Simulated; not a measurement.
**Hf: band-structure calculation (part 1 of 2)**

Hf (slab, 10 atoms in the cell), computed with DFT PBE, scalar-relativistic, plane waves, PAW, no spin polarisation.

It belongs to a series of runs on one base structure; here: bands of the relaxed slab. Figures and captions count atoms from 1; the log counts them from 0 in places.

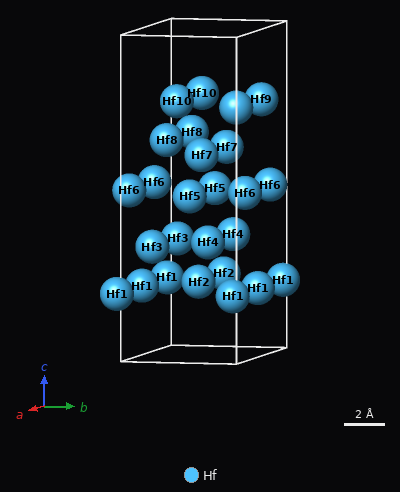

Figure 1. The input geometry (spheres-only view of the 2 × 1 repeat of the cell, with the vacuum cut short, seen slightly off an axis; atoms are numbered from 1 in the order of the input).

The input
```yaml
crystal:
  lattice:
    - [3.2047644779, 0.0, 0.0]
    - [-1.602382239, 5.7778219906, 0.0]
    - [0.0, 0.0, 25.1426570022]
  atoms:
    - { symbol: Hf, position: [0.9815472299, 0.9627895756, 0.3026688582] }
    - { symbol: Hf, position: [0.2553543612, 0.5097764557, 0.3181264467] }
    - { symbol: Hf, position: [0.5922704681, 0.1839646962, 0.3943230236] }
    - { symbol: Hf, position: [0.862196002, 0.7239085252, 0.4104549766] }
    - { symbol: Hf, position: [0.2120632904, 0.4240845579, 0.4927134097] }
    - { symbol: Hf, position: [0.4801603421, 0.9603635297, 0.5072865607] }
    - { symbol: Hf, position: [0.8300278349, 0.6605391903, 0.5895448658] }
    - { symbol: Hf, position: [0.0999533277, 0.2004830365, 0.6056769357] }
    - { symbol: Hf, position: [0.4368691364, 0.8746698872, 0.6818736817] }
    - { symbol: Hf, position: [0.7106763091, 0.4216571496, 0.6973312412] }
basis:
  ecutwfc: 420
kpoints:
  mp_grid: { grid: [11, 6, 1] }
  band_path:
    path: [[0.5, 0, 0], [0, 0, 0], [0, 0.5, 0], [0.5, 0.5, 0], [0, 0, 0]]
    npoints: 12
hamiltonian:
  xc: pbe
scf:
  occupations: { method: gaussian, width: 0.1 }
  n_extra_bands: 26
output:
  forces: true
  eigenvalues: true
  populations: true
  fatbands: true
efield:
  axis: 3
  dipole_correction: true
  ramp_width: 0.04
```

Hardware: 2 threads of Arm Neoverse V1, 24 GiB of memory available, shared host.

Run as:
```bash
dft run input.yaml --threads 2 --pin off --max-ram 5632MiB --backend cpu --events-out ev --progress --plain --runs-dir out
```

Output
```
scf.n_extra_bands = 26 over 130 filled bands (N_el = 260.0): the run solves 156 bands
Engine: dft, aarch64-unknown-linux-gnu
Pseudopotentials: kind: paw
Pseudopotential: Hf, paw, valence charge 26, recommended cutoff 420 eV (normal), Hf.paw
Functional definition: PBE
  parameter kappa = 0.804
  parameter beta = 0.06672455060314922
  exchange = pbe_x(kappa = kappa, mu = beta*pi^2/3)
  correlation = pbe_c(beta = beta)
Crystal: 10 atoms, lattice volume = 465.555 Å³
Basis set: ecut = 420 eV, 9063 PW (Γ), exchange–correlation on 48×90×360 points (8 copies of the dense FFT grid, shifted against one another)
Bands: 156, of which v1, the nominal top of the filled ones, is band 130 counted from 1 (129 counted from 0)
Symmetry: 1 space group operations
k-points: 34 of 66 (time reversal used)
Non-local potential: Hf, projectors of the file, l = 0: 3, l = 1: 2, l = 2: 2, l = 3: 3
PAW form: soft (Blöchl's): semilocal exchange-correlation on the pseudo side does not see the compensation charge
PAW one-centre angular grid: Hf, 590 points (default); XC on 64 Gauss nodes
Initial density: superposition of atomic densities (neutral atoms: chi_scale 0, normalization atom), corrected by the library's trained network
Initial wavefunctions: pseudopotential atomic-orbital guess
Functional: x = pbe(κ = 0.804, μ = 0.2195149727645171), c = pbe(β = 0.06672455060314922)
SCF iter   1: F=—  HF=-157209.687781 eV  |F-HF|=—  |Δ(HF+E_count)|=         —  Δρ=5.78e-3  dr2=4.20e0  ethr=1.77e-3  p=0.000 e·Å  D=1.29e-7 V/Å  ΔV_dip=-0.00 eV  dr2_dipole=1.42e-7  V_vac-E_F(+/−)=4.32/4.32 eV  ⟨swp⟩=5.1  Hψ=16641  notcnv=0  defer=42
efield: sawtooth ramp at fractional position 0.9800 (placed from the atoms, in the widest stretch of the axis that holds none; the zero of the levels goes with the place), width 0.0400; the density the first Hamiltonian is built on has a dipole p = 0.000 e·Å; the dipole correction subtracts the counter field D = 1.29e-7 V/Å, which shifts the + side's vacuum level by -0.00 eV against the − side's; the planar-averaged density in the ramp window peaks in size at 1.0e-4 e/Å³
preconditioner: auto → LDOS  [metal: Δε(μ)=0.011 eV  Ē_g=16.906 eV  σ=0.100 eV  W_gap=0.06  n_scr=114 (ndim 8)  ℏωp=26.7 eV  f_vac=0.478  D(μ)=9.19/eV (n_scr^D=40)  β→1.0]
SCF iter   2: F=—  HF=-157209.574806 eV  |F-HF|=—  |Δ(HF+E_count)|=   1.13e-1  Δρ=3.22e-3  dr2=7.78e-1  ethr=1.61e-3  p=0.000 e·Å  D=2.39e-5 V/Å  ΔV_dip=-0.00 eV  dr2_dipole=3.58e-8  V_vac-E_F(+/−)=3.99/3.99 eV  ⟨swp⟩=2.0  Hψ=6410  notcnv=0  defer=523
SCF iter   3: F=—  HF=-157209.553697 eV  |F-HF|=—  |Δ(HF+E_count)|=   2.11e-2  Δρ=1.19e-3  dr2=6.56e-2  ethr=2.99e-4  p=0.000 e·Å  D=7.83e-6 V/Å  ΔV_dip=-0.00 eV  dr2_dipole=3.45e-9  V_vac-E_F(+/−)=4.06/4.06 eV  ⟨swp⟩=2.0  Hψ=5540  notcnv=0  defer=523
SCF iter   4: F=—  HF=-157209.548600 eV  |F-HF|=—  |Δ(HF+E_count)|=   5.10e-3  Δρ=3.71e-4  dr2=2.49e-3  ethr=2.52e-5  p=0.000 e·Å  D=7.09e-6 V/Å  ΔV_dip=-0.00 eV  dr2_dipole=5.63e-8  V_vac-E_F(+/−)=3.99/3.99 eV  ⟨swp⟩=2.4  Hψ=8254  notcnv=0  defer=523
SCF iter   5: F=—  HF=-157209.548590 eV  |F-HF|=—  |Δ(HF+E_count)|=   1.08e-5  Δρ=2.76e-4  dr2=2.24e-3  ethr=9.59e-7  p=0.000 e·Å  D=2.51e-6 V/Å  ΔV_dip=-0.00 eV  dr2_dipole=9.82e-9  V_vac-E_F(+/−)=3.94/3.94 eV  ⟨swp⟩=2.1  Hψ=9198  notcnv=0  defer=523
SCF iter   6: F=—  HF=-157209.548344 eV  |F-HF|=—  |Δ(HF+E_count)|=   2.46e-4  Δρ=8.73e-5  dr2=2.44e-4  ethr=8.62e-7  p=0.000 e·Å  D=1.20e-6 V/Å  ΔV_dip=-0.00 eV  dr2_dipole=1.14e-8  V_vac-E_F(+/−)=3.93/3.93 eV  ⟨swp⟩=2.0  Hψ=7362  notcnv=0  defer=523
SCF iter   7: F=—  HF=-157209.548364 eV  |F-HF|=—  |Δ(HF+E_count)|=   1.98e-5  Δρ=4.24e-5  dr2=1.81e-5  ethr=9.39e-8  p=-0.000 e·Å  D=-1.39e-7 V/Å  ΔV_dip=0.00 eV  dr2_dipole=2.05e-13  V_vac-E_F(+/−)=3.91/3.91 eV  ⟨swp⟩=2.8  Hψ=8443  notcnv=0  defer=523
SCF iter   8: F=—  HF=-157209.548289 eV  |F-HF|=—  |Δ(HF+E_count)|=   7.49e-5  Δρ=1.62e-5  dr2=2.80e-6  ethr=6.97e-9  p=-0.000 e·Å  D=-3.58e-7 V/Å  ΔV_dip=0.00 eV  dr2_dipole=1.32e-10  V_vac-E_F(+/−)=3.91/3.91 eV  ⟨swp⟩=2.0  Hψ=8951  notcnv=0  defer=480
SCF iter   9: F=—  HF=-157209.548289 eV  |F-HF|=—  |Δ(HF+E_count)|=   6.38e-7  Δρ=6.02e-6  dr2=2.33e-7  ethr=1.08e-9  p=-0.000 e·Å  D=-2.08e-7 V/Å  ΔV_dip=0.00 eV  dr2_dipole=7.41e-11  V_vac-E_F(+/−)=3.90/3.90 eV  ⟨swp⟩=2.3  Hψ=8904  notcnv=0  defer=480
SCF iter  10: F=-157209.548289 eV  HF=-157209.548290 eV  |F-HF|=2.80e-8  |Δ(HF+E_count)|=   6.13e-8  Δρ=2.55e-6  dr2=5.29e-8  ethr=3.85e-11  p=-0.000 e·Å  D=-1.24e-7 V/Å  ΔV_dip=0.00 eV  dr2_dipole=2.06e-11  V_vac-E_F(+/−)=3.90/3.90 eV  ⟨swp⟩=13.8  Hψ=29785  notcnv=0
SCF 1 converged in 10 iterations: F = -157209.548289 eV  dr2 = 5.29e-8
  greatest PAW one-centre occupation: 0.999 electrons in one spin orbital (limit 2), on the Hf atom at site 7 (counted from 0), in its partial waves of l = 0
```

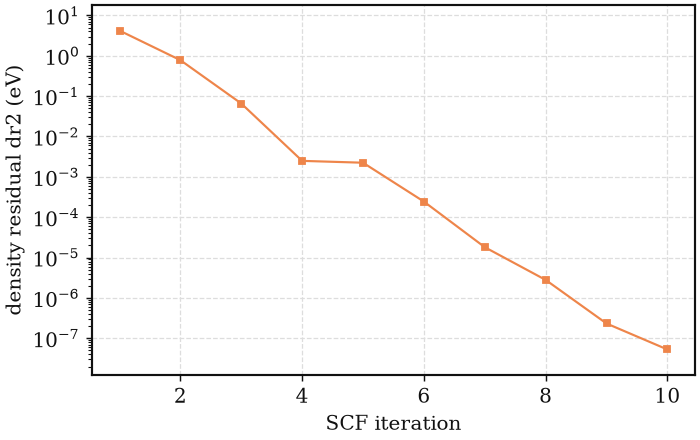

Figure 2. Convergence of the self-consistent field: density residual dr2 against the SCF iteration. The residual falls at every step.

```
NSCF: frozen V_eff on 49 k-points
efield: sawtooth ramp at fractional position 0.9800 (kept from the solve that this one continues, or follows in the run), width 0.0400; the density the first Hamiltonian is built on has a dipole p = -0.000 e·Å; the dipole correction subtracts the counter field D = -1.24e-7 V/Å, which shifts the + side's vacuum level by +0.00 eV against the − side's; the planar-averaged density in the ramp window peaks in size at 1.1e-6 e/Å³
SCF converged after 10 iterations
Free energy (F): -157209.548289 eV
Harris-Foulkes:  -157209.548290 eV  (|F-HF|=2.80e-8)
Internal energy: -157209.487971 eV  (E = F + TS)
E sigma→0 (E₀):  -157209.518130 eV
Entropy (-TS):   -0.060319 eV (-6.032 meV/atom)
Fermi energy:    7.620884 eV
Dipole field:    D = 0.000004 V/Å  (p = 0.000010 e·Å, saw-weighted, corrected)
Work function:   Φ+ = 3.9028 eV   Φ− = 3.9029 eV
Levels:          The Fermi level and band energies are counted from a zero that moves with the ramp; work functions are not
--- Per-component energies (eV) ---
  E_band       = -2835.596002
  E_kinetic    = 4236.702546
  E_local      = -439317.714789  (includes V_loc(G=0)·N_el)
  E_nonlocal   = -12444.039413
  E_hartree    = 216562.268076
  E_xc         = -2996.729022
  E_vxc        = -2655.820148  (∫ρ·V_xc dr)
  E_paw        = -69277.046954  (= ΣΔE_a)
  E_vpaw       = 14220.648672  (= ΣTr[D̂ρ^β])
  E_aug_tail   = -0.000012  (compensation charges beyond the density's cutoff)
  E_efield     = 0.000000  (sawtooth field / dipole correction)
  E_vefield    = 0.000000  (∫n·V_field dr)
  E_ewald      = 146027.071598
  E_smearing   = -0.060319  (= −TS)
  E_closure    = -0.000000  (closes the sum)
  Σ components = -157209.548289   (vs F -157209.548289, Δ=0.00e0)
--- Forces (eV/Å), atoms counted from 1 ---
  atom   1  Hf    -0.00016452     0.00855310    -0.00428876
  atom   2  Hf     0.00012218     0.00149845    -0.00673589
  atom   3  Hf    -0.00010364    -0.00460952     0.00169214
  atom   4  Hf     0.00007052    -0.00592736     0.01257788
  atom   5  Hf    -0.00008253    -0.00181561     0.00153342
  atom   6  Hf     0.00008647     0.00181705    -0.00154634
  atom   7  Hf    -0.00007225     0.00591102    -0.01254068
  atom   8  Hf     0.00010491     0.00459366    -0.00167310
  atom   9  Hf    -0.00012602    -0.00147855     0.00670768
  atom  10  Hf     0.00016415    -0.00854090     0.00427174
  max |Σ_I F_I| component: 1.90e-6 eV/Å
--- Band table (eV; the first three rows and the last of 34) ---
  k-point 0: bands = ["-54.5627", "-54.5627", "-54.3978", "-54.3978", "-54.2645", "-54.2251", "-54.1845", "-54.1814", "-54.0702", "-54.0687", "-23.4749", "-23.4680", "-23.4060", "-23.3961", "-23.3276", "-23.3005", "-23.2785", "-23.0972", "-23.0606", "-23.0174", "-23.0173", "-22.9978", "-22.8560", "-22.8249", "-22.8201", "-22.8198", "-22.7752", "-22.7482", "-22.7461", "-22.7447", "-22.7034", "-22.6781", "-22.6538", "-22.6451", "-22.6397", "-22.5706", "-22.5434", "-22.5179", "-22.5168", "-22.4900", "-4.5783", "-4.5783", "-4.5580", "-4.5580", "-4.5472", "-4.5472", "-4.5340", "-4.5340", "-4.5313", "-4.5313", "-4.5111", "-4.5111", "-4.4870", "-4.4870", "-4.4077", "-4.4077", "-4.4035", "-4.4034", "-4.3794", "-4.3794", "-4.3777", "-4.3777", "-4.3687", "-4.3687", "-4.3497", "-4.3497", "-4.3242", "-4.3242", "-4.2492", "-4.2400", "-4.2290", "-4.2285", "-4.2276", "-4.2226", "-4.2185", "-4.2104", "-4.2075", "-4.2056", "-4.2041", "-4.1988", "-4.1797", "-4.1775", "-4.1750", "-4.1743", "-4.1573", "-4.1561", "-4.1557", "-4.1556", "-4.1507", "-4.1487", "-4.1485", "-4.1456", "-4.1420", "-4.1413", "-4.1196", "-4.1191", "-4.0579", "-4.0574", "-4.0508", "-4.0503", "-4.0495", "-4.0481", "-4.0389", "-4.0389", "-4.0375", "-4.0367", "-4.0289", "-4.0287", "-4.0019", "-4.0015", "0.5996", "1.3819", "2.5494", "3.6419", "4.1542", "4.1681", "4.4276", "4.6058", "4.9215", "5.1579", "6.4263", "6.4388", "6.7033", "6.8191", "7.1737", "7.2854", "7.5370", "7.6608", "7.6913", "7.8282", "8.0716", "8.3798", "8.4548", "8.6385", "8.7675", "8.7775", "8.9262", "8.9883", "9.0113", "9.1213", "9.2135", "9.4021", "9.4772", "9.6530", "9.6652", "9.6912", "9.8595", "9.9817", "10.1093", "10.2143", "10.2243", "10.2869", "10.6752", "10.7333", "10.7507", "10.9470"]
```

Time and hardware: the PBE single point behind this (10 atoms in its input) needed 11 min (wall time) on 2 threads of Arm Neoverse V1. The machine was shared with other jobs. The program was a development build.
